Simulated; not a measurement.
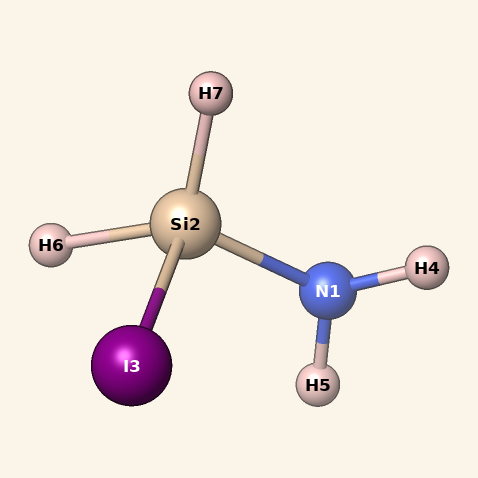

(Drawn from a calculation with the program.)

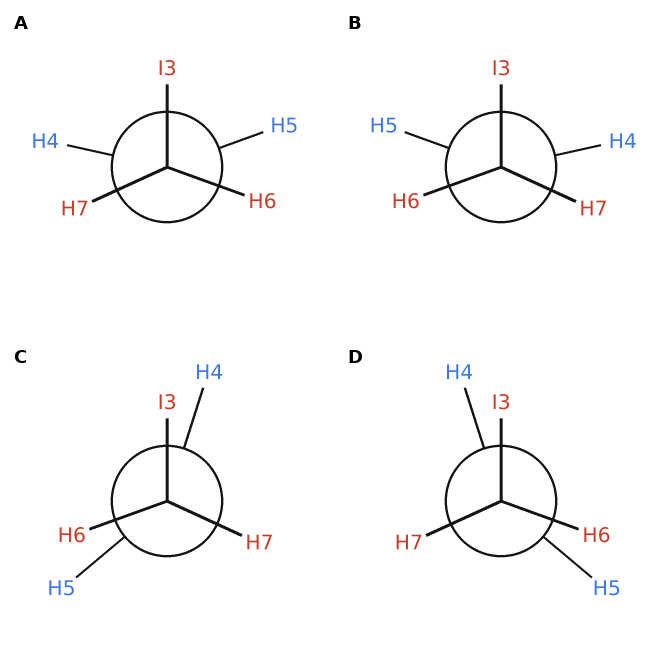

Depth is shown by fading: the farther an atom, the more it takes the colour of the background. Bonds that would overlap in a projection are set slightly apart. Geometry: atoms displaced at random (about 0.06 Å) from a stationary point of PBE0-D4.

Which Newman projection shows the view along Si2–N1, with Si2 in front?

Answer. A. The torsion angle I3–Si2–N1–H4 is −78°, synclinal (gauche).

Time and hardware: the PBE-D4/def2-TZVPP run behind this (7 atoms in its input) took 6 s on 2 threads (processor not recorded). The program was a development build.
